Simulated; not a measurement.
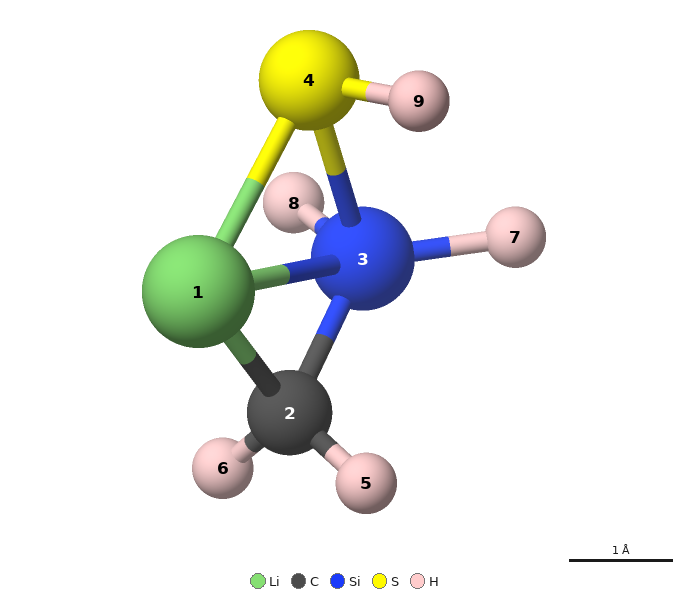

Orthographic view with a scale bar. The geometry was computed by an optimisation with PBE-D4/def2-SVP. No frequency run is at hand to confirm it as a minimum.

Reconstruct the coordinates (Å) as seen: x to the right, y up, z towards the viewer, origin at the mean of the atomic positions.

```xyz
9
CH5LiSSi
Li  -1.29  -0.10   1.41
C   -0.40  -1.28   0.00
Si   0.31   0.23  -0.71
S   -0.21   1.97   0.75
H    0.35  -1.97   0.44
H   -1.06  -1.82  -0.71
H    1.81   0.44  -0.81
H   -0.36   0.77  -1.94
H    0.86   1.77   1.56
```

Cost: the run behind this (9 atoms in its input) took 17 s of wall time on 2 threads of Intel Xeon 6975P-C. The host was shared with other jobs. The program was a development build.
